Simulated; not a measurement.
# Y2C(OH)2 MXene monolayer in a perpendicular field

Wanted: the out-of-plane response of the Y2C(OH)2 MXene monolayer. A positive field points along +c.

Method: plane-wave DFT, PBE-D4, built-in PAW, in the first sound run; inputs show where later runs differ.

## (1) Set-up

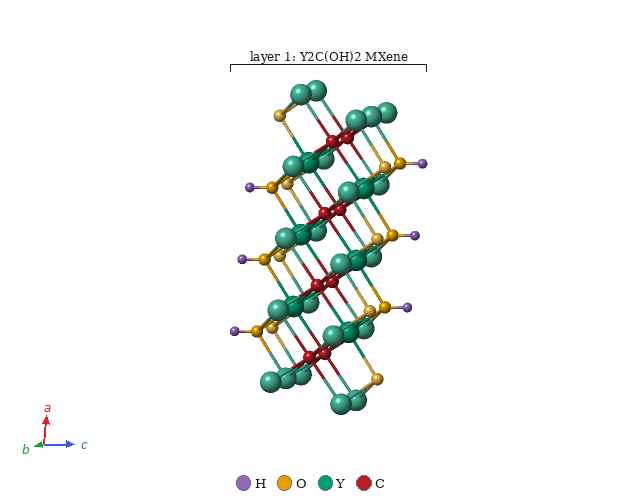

The cell as given, from the side, with the c axis across the page (hydrogen purple, oxygen orange, yttrium teal, carbon red). 3×1×1 cells are drawn. Some periodic images of atoms are drawn too.

The cell holds 7 atoms: 2 H, 2 O, 2 Y and 1 C. Cell: a = 3.478 Å, b = 3.478 Å, c = 45.423 Å, α = 90.0°, β = 90.0°, γ = 120.0°. Vacuum lies along c.

## (2) Relaxing the slab

The starting cell is a guess, so the in-plane lattice and the atoms are relaxed first, with the slab cut off from its images along the normal.

input.yaml reads:

```yaml
crystal:
  lattice:
    - [3.47776, 0.0, 0.0]
    - [-1.73888, 3.0118285083, 0.0]
    - [0.0, 0.0, 45.4226329514]
  atoms:
    - { symbol: H, position: [0.3333333333, 0.6666666667, 0.4204952192] }
    - { symbol: O, position: [0.3333333333, 0.6666666667, 0.4420703666] }
    - { symbol: "Y", position: [0.6666666667, 0.3333333333, 0.4697896984] }
    - { symbol: C, position: [0.0, 0.0, 0.5] }
    - { symbol: "Y", position: [0.3333333333, 0.6666666667, 0.5302103016] }
    - { symbol: O, position: [0.6666666667, 0.3333333333, 0.5579296334] }
    - { symbol: H, position: [0.6666666667, 0.3333333333, 0.5795047808] }
  periodic: [true, true, false]
kpoints:
  mp_grid: { grid: [12, 12, 1] }
hamiltonian:
  xc: pbe
  dispersion: d4
scf:
  occupations: { method: fermi_dirac, width: 0.05 }
  convergence: { dr2_threshold: 1.0e-09 }
relax:
  f_tol: 0.004
  max_steps: 90
  cell: {}
output:
  write_potential: true
  write_density: true
  volumetric_format: npy
```

The run is started by

```console
$ dft run input.yaml --threads 4 --pin off --max-ram 6144MiB --backend cpu --events-out ev --progress --plain --runs-dir out
```

Numbers of over 12 decimals in the logs are rounded to 6 here.

The log of the run:

```text
Warning: relax.cell: scf.convergence.dr2_threshold = 1e-9 eV is looser than the 2.35992905882e-10 eV advised for a relaxation that steers and ends on the stress (1e-10 eV for each atom of the cell: 7, times the square of relax.cell.stress_2d_tol = 0.05 N/m over 17.2 Å (the atoms' height at the walk's start and 5 Å past either face), 2.903e-2 GPa, over a crystal's default 0.05). What an SCF threshold leaves in a stress goes as its square root, and in the free energy as the threshold itself, and one threshold admits the most on a small cell: [figures from the program's tests cut] Set scf.convergence.dr2_threshold to 2.35992905882e-10 eV or tighter. [rest of the remark cut]
Engine: dft, aarch64-unknown-linux-gnu
Pseudopotentials: kind: paw
Pseudopotential: H, paw, valence charge 1, recommended cutoff 420 eV (normal), H.paw
Pseudopotential: O, paw, valence charge 6, recommended cutoff 420 eV (normal), O.paw
Pseudopotential: Y, paw, valence charge 11, recommended cutoff 420 eV (normal), Y.paw
Pseudopotential: C, paw, valence charge 4, recommended cutoff 420 eV (normal), C.paw
Functional definition: PBE
  parameter kappa = 0.804
  parameter beta = 0.066725
  exchange = pbe_x(kappa = kappa, mu = beta*pi^2/3)
  correlation = pbe_c(beta = beta)
Crystal: 7 atoms, lattice volume = 475.776 Å³
Basis set: ecut = 420 eV, 9253 PW (Γ), exchange–correlation on 48×48×640 points (8 copies of the dense FFT grid, shifted against one another)
Bands: 27, of which v1, the nominal top of the filled ones, is band 20 counted from 1 (19 counted from 0)
Symmetry: 12 space group operations
Space group: P-3m1 (ITA 164), of the structure as read, at distance tolerance 7.8e-5 Å
k-points: 19 of 144
Non-local potential: H, projectors of the file, l = 0: 2, l = 1: 1
Non-local potential: O, projectors of the file, l = 0: 2, l = 1: 2, l = 2: 1
Non-local potential: Y, projectors of the file, l = 0: 3, l = 1: 2, l = 2: 2, l = 3: 1
Non-local potential: C, projectors of the file, l = 0: 2, l = 1: 2, l = 2: 1
PAW form: soft (Blöchl's): semilocal exchange-correlation on the pseudo side does not see the compensation charge
PAW one-centre angular grid: H, 110 points (default); XC on 64 Gauss nodes
PAW one-centre angular grid: O, 110 points (default); XC on 64 Gauss nodes
PAW one-centre angular grid: Y, 590 points (default); XC on 64 Gauss nodes
PAW one-centre angular grid: C, 110 points (default); XC on 64 Gauss nodes
Initial density: superposition of atomic densities (neutral atoms: chi_scale 0, normalization atom), corrected by the library's trained network
Initial wavefunctions: pseudopotential atomic-orbital guess
Functional: x = pbe(κ = 0.804, μ = 0.219515), c = pbe(β = 0.066725)
SCF iter   1: F=—  HF=-9120.857130 eV  |F-HF|=—  |Δ(HF+E_count)|=         —  Δρ=1.74e-3  dr2=3.62e-2  ethr=1.77e-3  ⟨swp⟩=13.2  Hψ=3645  notcnv=0  defer=3
preconditioner: auto → Resta (q_TF=auto, 1.806 Å⁻¹)  ε∞=1.5  [insulator: Δε(μ)=0.455 eV  Ē_g=15.146 eV  σ=0.050 eV  W_gap=0.97  n_scr=26 (ndim 8)  ℏωp=10.2 eV  f_vac=0.791  D(μ)=0.02/eV (n_scr^D=0)  ε∞_Penn≈1.5  vacuum switching on, ρ_ref=1.7e-2 e/Å³]
SCF iter   2: F=—  HF=-9120.852478 eV  |F-HF|=—  |Δ(HF+E_count)|=   4.65e-3  Δρ=1.30e-3  dr2=1.49e-2  ethr=9.06e-5  ⟨swp⟩=4.5  Hψ=1240  notcnv=0  defer=30
preconditioner: auto → LDOS  [metal: Δε(μ)=0.115 eV  Ē_g=14.958 eV  σ=0.050 eV  W_gap=0.42  n_scr=26 (ndim 8)  ℏωp=10.2 eV  f_vac=0.796  D(μ)=0.30/eV (n_scr^D=4)  β→1.0]
SCF iter   3: F=—  HF=-9120.852042 eV  |F-HF|=—  |Δ(HF+E_count)|=   4.37e-4  Δρ=7.62e-4  dr2=8.83e-3  ethr=3.72e-5  ⟨swp⟩=2.8  Hψ=974  notcnv=0  defer=30
SCF iter   4: F=—  HF=-9120.851087 eV  |F-HF|=—  |Δ(HF+E_count)|=   9.55e-4  Δρ=2.02e-4  dr2=4.05e-4  ethr=2.21e-5  ⟨swp⟩=3.8  Hψ=838  notcnv=0  defer=30
SCF iter   5: F=—  HF=-9120.851068 eV  |F-HF|=—  |Δ(HF+E_count)|=   1.89e-5  Δρ=4.92e-5  dr2=2.21e-5  ethr=1.01e-6  ⟨swp⟩=3.4  Hψ=1037  notcnv=0  defer=30
SCF iter   6: F=—  HF=-9120.851113 eV  |F-HF|=—  |Δ(HF+E_count)|=   4.55e-5  Δρ=1.45e-5  dr2=4.57e-6  ethr=5.53e-8  ⟨swp⟩=3.1  Hψ=977  notcnv=0  defer=30
SCF iter   7: F=—  HF=-9120.851113 eV  |F-HF|=—  |Δ(HF+E_count)|=   5.88e-7  Δρ=1.16e-5  dr2=8.31e-7  ethr=1.14e-8  ⟨swp⟩=2.7  Hψ=802  notcnv=0  defer=30
SCF iter   8: F=—  HF=-9120.851187 eV  |F-HF|=—  |Δ(HF+E_count)|=   7.42e-5  Δρ=2.47e-6  dr2=9.04e-8  ethr=2.08e-9  ⟨swp⟩=2.5  Hψ=812  notcnv=0  defer=30
SCF iter   9: F=—  HF=-9120.851187 eV  |F-HF|=—  |Δ(HF+E_count)|=   3.12e-8  Δρ=6.15e-7  dr2=7.44e-9  ethr=2.26e-10  ⟨swp⟩=2.8  Hψ=806  notcnv=0  defer=30
SCF iter  10: F=-9120.851187 eV  HF=-9120.851187 eV  |F-HF|=1.66e-10  |Δ(HF+E_count)|=   8.71e-9  Δρ=1.02e-7  dr2=2.26e-10  ethr=2.50e-12  ⟨swp⟩=9.0  Hψ=3838  notcnv=0
SCF 1 converged in 10 iterations: F = -9120.851187 eV  dr2 = 2.26e-10
  greatest PAW one-centre occupation: 0.993 electrons in one spin orbital (limit 2), on the Y atom at site 4 (counted from 0), in its partial waves of l = 0
relax step   1: F+E_penalty+E_count = -9120.85118684 eV  Δ(F+E_penalty+E_count) = +0.000e0 eV  max|allowed force component| = 1.042e0 eV/Å  Δτ_max = 0.0000 Å  P = +6.458 N/m  Ω = 475.776 Å³  fix = [c, alpha, beta]  reactions: c +0.000 N/m  (10 SCF iters, accepted)
Crystal: 7 atoms, lattice volume = 502.489 Å³
Basis set: ecut = 420 eV, 9673 PW (Γ), exchange–correlation on 48×48×640 points (8 copies of the dense FFT grid, shifted against one another)
Initial density: handed on by an earlier stage of this run
Initial wavefunctions: those handed on with the density
SCF iter   1: F=—  HF=-9121.133689 eV  |F-HF|=—  |Δ(HF+E_count)|=         —  Δρ=1.16e-2  dr2=2.84e0  ethr=3.10e-3  ⟨swp⟩=8.7  Hψ=2411  notcnv=0  defer=1
preconditioner: auto → LDOS  [metal: Δε(μ)=0.011 eV  Ē_g=7.114 eV  σ=0.050 eV  W_gap=0.06  n_scr=24 (ndim 8)  ℏωp=7.4 eV  f_vac=0.796  D(μ)=3.73/eV (n_scr^D=16)  β→1.0]
SCF iter   2: F=—  HF=-9120.963409 eV  |F-HF|=—  |Δ(HF+E_count)|=   1.70e-1  Δρ=5.17e-3  dr2=1.36e-1  ethr=3.10e-3  ⟨swp⟩=2.8  Hψ=1009  notcnv=0  defer=21
SCF iter   3: F=—  HF=-9120.976725 eV  |F-HF|=—  |Δ(HF+E_count)|=   1.33e-2  Δρ=5.83e-3  dr2=1.70e-1  ethr=3.41e-4  ⟨swp⟩=4.2  Hψ=1234  notcnv=0  defer=21
SCF iter   4: F=—  HF=-9120.935831 eV  |F-HF|=—  |Δ(HF+E_count)|=   4.09e-2  Δρ=1.32e-3  dr2=1.26e-2  ethr=3.41e-4  ⟨swp⟩=2.7  Hψ=979  notcnv=0  defer=25
SCF iter   5: F=—  HF=-9120.932507 eV  |F-HF|=—  |Δ(HF+E_count)|=   3.32e-3  Δρ=5.44e-4  dr2=2.85e-3  ethr=3.15e-5  ⟨swp⟩=3.1  Hψ=945  notcnv=0  defer=25
SCF iter   6: F=—  HF=-9120.932155 eV  |F-HF|=—  |Δ(HF+E_count)|=   3.52e-4  Δρ=1.06e-4  dr2=1.01e-3  ethr=7.13e-6  ⟨swp⟩=2.2  Hψ=698  notcnv=0  defer=25
[...]
relax step   6: F+E_penalty+E_count = -9120.96435992 eV  Δ(F+E_penalty+E_count) = +4.778e-5 eV  max|allowed force component| = 4.979e-3 eV/Å  Δτ_max = 0.0019 Å  P = -0.001 N/m  Ω = 498.760 Å³  energy of the carried Pulay correction = -1.100e-2 eV  fix = [c, alpha, beta]  reactions: c -0.000 N/m  (7 SCF iters, accepted)
[...]
relax step   7: F+E_penalty+E_count = -9120.96437425 eV  Δ(F+E_penalty+E_count) = -1.432e-5 eV  max|allowed force component| = 2.190e-4 eV/Å  Δτ_max = 0.0003 Å  P = +0.000 N/m  Ω = 498.733 Å³  energy of the carried Pulay correction = -1.099e-2 eV  fix = [c, alpha, beta]  reactions: c +0.000 N/m  (6 SCF iters, accepted)
[...]
relax step   8: F+E_penalty+E_count = -9120.97920454 eV  Δ(F+E_penalty+E_count) = -1.483e-2 eV  max|allowed force component| = 2.444e-3 eV/Å  Δτ_max = 0.0000 Å  P = +0.251 N/m  Ω = 498.733 Å³  fix = [c, alpha, beta]  reactions: c +0.000 N/m  stress off target by 2.51e-1 N/m on what of the cell is left free  SCF on the basis re-selected at this cell (its energy is not comparable with the rows above)  (8 SCF iters)
[...]
relax step   9: F+E_penalty+E_count = -9120.97885345 eV  Δ(F+E_penalty+E_count) = +3.511e-4 eV  max|allowed force component| = 1.933e-3 eV/Å  Δτ_max = 0.0022 Å  P = +0.025 N/m  Ω = 499.938 Å³  energy of the carried Pulay correction = -5.779e-4 eV  fix = [c, alpha, beta]  reactions: c +0.000 N/m  (7 SCF iters, accepted)
iter 1 solved again at ethr=9.28e-8 eV; its pass at ethr=3.10e-3 eV (dr2=3.71e-5 eV) is discarded
SCF iter   1: F=—  HF=-9120.978836 eV  |F-HF|=—  |Δ(HF+E_count)|=         —  Δρ=1.77e-5  dr2=1.07e-7  ethr=9.28e-8  ⟨swp⟩=6.2  Hψ=5722  notcnv=0
preconditioner: auto → Resta (q_TF=auto, 1.791 Å⁻¹)  ε∞=1.4  [insulator: Δε(μ)=0.458 eV  Ē_g=14.895 eV  σ=0.050 eV  W_gap=0.97  n_scr=24 (ndim 8)  ℏωp=10.0 eV  f_vac=0.800  D(μ)=0.02/eV (n_scr^D=0)  ε∞_Penn≈1.4  vacuum switching on, ρ_ref=1.6e-2 e/Å³]
SCF iter   2: F=—  HF=-9120.979192 eV  |F-HF|=—  |Δ(HF+E_count)|=   3.55e-4  Δρ=8.87e-6  dr2=7.18e-8  ethr=2.69e-10  ⟨swp⟩=4.0  Hψ=1315  notcnv=0
SCF iter   3: F=—  HF=-9120.979271 eV  |F-HF|=—  |Δ(HF+E_count)|=   7.91e-5  Δρ=5.70e-6  dr2=1.10e-8  ethr=1.80e-10  ⟨swp⟩=2.7  Hψ=785  notcnv=0
SCF iter   4: F=—  HF=-9120.979340 eV  |F-HF|=—  |Δ(HF+E_count)|=   6.86e-5  Δρ=2.39e-6  dr2=5.74e-9  ethr=2.75e-11  ⟨swp⟩=4.0  Hψ=977  notcnv=0
iter 5 met the thresholds in force, and the SCF goes on: an eigenvalue changes by 29.55 meV, over its tolerance of 1.08 meV (output.eigenvalues, Limitations)
SCF iter   5: F=-9120.979368 eV  HF=-9120.979359 eV  |F-HF|=8.89e-6  |Δ(HF+E_count)|=   1.94e-5  Δρ=1.03e-6  dr2=6.36e-10  ethr=2.50e-12  ⟨swp⟩=19.8  Hψ=4575  notcnv=0
iter 6 met the thresholds in force, and the SCF goes on: an eigenvalue changes by 13.95 meV, over its tolerance of 1.03 meV (output.eigenvalues, Limitations)
SCF iter   6: F=-9120.979368 eV  HF=-9120.979366 eV  |F-HF|=1.94e-6  |Δ(HF+E_count)|=   6.96e-6  Δρ=3.72e-7  dr2=1.11e-10  ethr=1.59e-12  ⟨swp⟩=14.9  Hψ=3802  notcnv=0
Mixer restart at iter 6: flushing history
SCF iter   7: F=-9120.979368 eV  HF=-9120.979368 eV  |F-HF|=3.97e-10  |Δ(HF+E_count)|=   1.94e-6  Δρ=3.66e-7  dr2=6.11e-10  ethr=1.00e-12  ⟨swp⟩=13.7  Hψ=3868  notcnv=0
SCF 10 converged in 7 iterations: F = -9120.979368 eV  dr2 = 6.11e-10
relax step  10: F+E_penalty+E_count = -9120.97936784 eV  Δ(F+E_penalty+E_count) = -5.144e-4 eV  max|allowed force component| = 2.006e-3 eV/Å  Δτ_max = 0.0000 Å  P = +0.029 N/m  Ω = 499.938 Å³  fix = [c, alpha, beta]  reactions: c +0.000 N/m  stress off target by 2.86e-2 N/m on what of the cell is left free  SCF on the basis re-selected at this cell (its energy is not comparable with the rows above)  (7 SCF iters)
basis re-selected at this cell: Δ(F+E_penalty+E_count) = -5.144e-4 eV, ΔP = +0.004 N/m vs the last step (what re-selecting the basis moved, of the pressure what is left beyond the Pulay correction that the steps carried, after the strain that the cell walked since its last selection, with what the two solves' SCF thresholds leave and, on support functions, any second-order correction that the steps lacked; it is no m [...]
WARN: The output density's exchange-correlation potential varies sharply where the density is thin. Do not read a vacuum level from v_tot or v_xc, or from such a field of the output density. On a cell that repeats whose density bears no net charge and no dipole along the vacuum's axis use v_es (v_loc + v_h of the components); under efield.dipole_correction with no amplitude use v_es + v_field, which holds any externa [...]
SCF converged after 7 iterations
an eigenvalue changed by more than its tolerance at an iteration that met the thresholds in force, so the SCF went on 2 times, its first undamped step at iteration 6: the last check found none over its tolerance
Free energy (F): -9120.979368 eV
Harris-Foulkes:  -9120.979368 eV  (|F-HF|=3.97e-10)
Internal energy: -9120.979070 eV  (E = F + TS)
E sigma→0 (E₀):  -9120.979219 eV
Entropy (-TS):   -0.000298 eV (-0.043 meV/atom)
Fermi energy:    -1.367823 eV
--- Per-component energies (eV) ---
  E_band       = -657.978306
  E_kinetic    = 1080.246338
  E_local      = -121013.077315  (includes V_loc(G=0)·N_el)
  E_nonlocal   = 225.375152
  E_hartree    = 59953.986928
  E_xc         = -563.020384
  E_vxc        = -672.692794  (∫ρ·V_xc dr)
  E_paw        = -6067.161020  (= ΣΔE_a)
  E_vpaw       = -185.809320  (= ΣTr[D̂ρ^β])
  E_aug_tail   = 0.002443  (compensation charges beyond the density's cutoff)
  E_ewald      = 57263.544936
  E_disp       = -0.876148  (pairwise vdW)
  E_smearing   = -0.000298  (= −TS)
  E_closure    = -0.000000  (closes the sum)
  Σ components = -9120.979368   (vs F -9120.979368, Δ=0.00e0)
--- Forces (eV/Å), atoms counted from 1 ---
  atom   1  H     -0.00000000     0.00000000     0.00200608
  atom   2  O      0.00000000     0.00000000    -0.00161102
  atom   3  Y      0.00000000     0.00000000    -0.00165704
  atom   4  C      0.00000000     0.00000000     0.00000000
  atom   5  Y     -0.00000000    -0.00000000     0.00165704
  atom   6  O      0.00000000    -0.00000000     0.00161102
  atom   7  H     -0.00000000    -0.00000000    -0.00200608
  max |Σ_I F_I| component: 4.70e-19 eV/Å
--- 2D stress c σ (N/m, compression-positive) ---
        0.028633       0.000000      -0.000000
        0.000000       0.028633      -0.000000
       -0.000000      -0.000000       0.000000
  P = ½ c Tr σ = 0.0286 N/m
--- Band table (eV; the first three rows and the last of 19) ---
  k-point 0: bands = [... 16 lower, -5.7976, -3.3598, -1.6419, -1.6419, -1.1810, -1.0471, 0.0622, 0.0735, ... 3 higher]
  k-point 1: bands = [... 16 lower, -5.7987, -3.2338, -1.9165, -1.6733, -1.0140, -0.9676, 0.1755, 0.1802, ... 3 higher]
  k-point 2: bands = [... 16 lower, -5.8040, -2.9535, -2.3857, -1.7375, -0.7299, -0.6711, 0.4987, 0.5077, ... 3 higher]
  k-point 18: bands = [... 16 lower, -6.1069, -2.8886, -2.8886, -2.2439, 1.6451, 1.9707, 1.9707, 2.8368, ... 3 higher]
  the weakly bound empty levels are not read free of the cell's end (no_gap_told)
--- Relaxed structure (8 steps of the walk, 7 accepted, 2 SCFs on fresh bases) ---
  F+E_penalty+E_count = -9120.97936784 eV   max|allowed force component| = 2.006e-3 eV/Å   (the final SCF, on the basis selected at the relaxed cell)
  cell:  # Å, volume = 499.9381 Å³
    - [3.564976, 0, 0]
    - [-1.782488, 3.087360, 0]
    - [0, 0, 45.4226329514]
  atoms:
    - { symbol: H, position: [0.333333, 0.666667, 0.419948] }
    - { symbol: O, position: [0.333333, 0.666667, 0.441268] }
    - { symbol: Y, position: [0.666667, 0.333333, 0.469814] }
    - { symbol: C, position: [0, 0, 0.5] }
    - { symbol: Y, position: [0.333333, 0.666667, 0.530186] }
    - { symbol: O, position: [0.666667, 0.333333, 0.558732] }
    - { symbol: H, position: [0.666667, 0.333333, 0.580052] }
```

The job ended after 45 s (4 threads of Arm Neoverse V1, shared host; peak memory 0.95 GiB).

Relaxation path:

```
step  energy less that of the first step (eV)  largest force component (eV/Å)  volume (Å³)
   1                                   0.0000                          1.0424       475.78
   2                                  -0.0814                          0.4384       502.49
   3                                  -0.0527                          0.7403       511.39
   4                                  -0.1098                          0.3914       499.08
   5                                  -0.1132                          0.0326       498.61
   6                                  -0.1132                          0.0050       498.76
   7                                  -0.1132                          0.0002       498.73
  8*                                  -0.1280                          0.0024       498.73
   9                                  -0.1277                          0.0019       499.94
 10*                                  -0.1282                          0.0020       499.94
```

Relaxation steps marked * repeat the geometry before them on a plane-wave basis chosen anew for their cell, so energy and pressure can jump there. Relaxation step 3 was tried and not accepted.

Forces are held to the 12 operations that the run works with; a distortion that breaks them can't arise in this run.

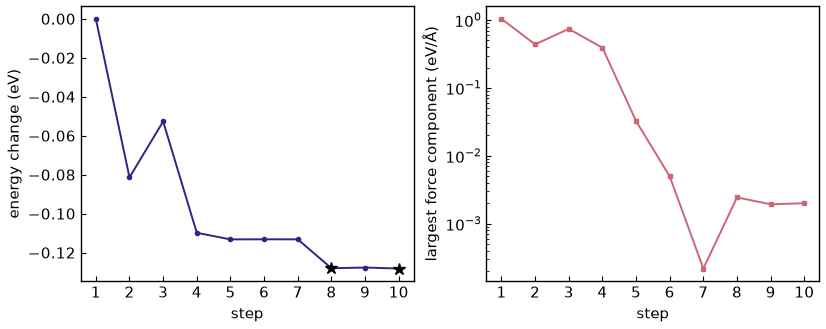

Energy and largest force along the relaxation. Stars mark steps on a basis chosen anew.

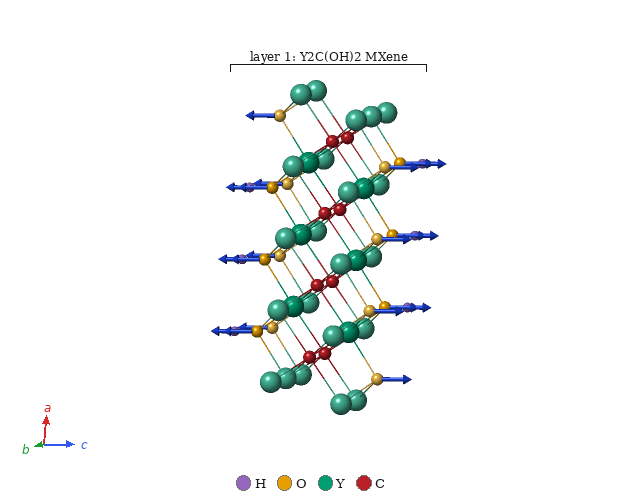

Displacements in the relaxation, exaggerated, measured against the changing cell; the longest in the cell stands for 0.04 Å. 3×1×1 cells are drawn. Some periodic images of atoms are drawn too.

```
cell as run  before  after  change
      a (Å)   3.478  3.565  +2.5 %
      b (Å)   3.478  3.565  +2.5 %
```

The atoms that moved most (Å, along periodic axes as changes of fractional coordinates times the final cell, across vacuum about the mean position):

```
atom     dx     dy      dz  length
  O6  0.000  0.000   0.036   0.036
  O2  0.000  0.000  -0.036   0.036
  H7  0.000  0.000   0.025   0.025
  H1  0.000  0.000  -0.025   0.025
```

Final coordinates:

```cif
data_structure
_symmetry_space_group_name_H-M 'P 1'
_symmetry_Int_Tables_number 1
_cell_length_a 3.5650
_cell_length_b 3.5650
_cell_length_c 45.4226
_cell_angle_alpha 90.000
_cell_angle_beta 90.000
_cell_angle_gamma 120.000
_cell_volume 499.94
loop_
_atom_site_label
_atom_site_type_symbol
_atom_site_fract_x
_atom_site_fract_y
_atom_site_fract_z
_atom_site_occupancy
H1 H 0.33333 0.66667 0.41995 1
O2 O 0.33333 0.66667 0.44127 1
Y3 Y 0.66667 0.33333 0.46981 1
C4 C 0.00000 0.00000 0.50000 1
Y5 Y 0.33333 0.66667 0.53019 1
O6 O 0.66667 0.33333 0.55873 1
H7 H 0.66667 0.33333 0.58005 1
```

This step gave:

```
energy at zero smearing : -9120.9792 eV
```

The lattice constant a goes from 3.478 to 3.565 Å.

[end of part 1 of 3]

[Logs are printed without paths, hosts, clocks, repeated set-up lines and the standing remarks that a program may print on its own settings, such as how far it seeks lower states.]

[Hosts, paths, dates, database ids (printed as entryN), source tags and the programs' standing remarks are cut or masked in the printed files.]

[Maps of the electrostatic potential energy from the program leave out the sawtooth potential of an applied field or a dipole correction, so their vacuum need not be flat; planar profiles and work functions include it.]
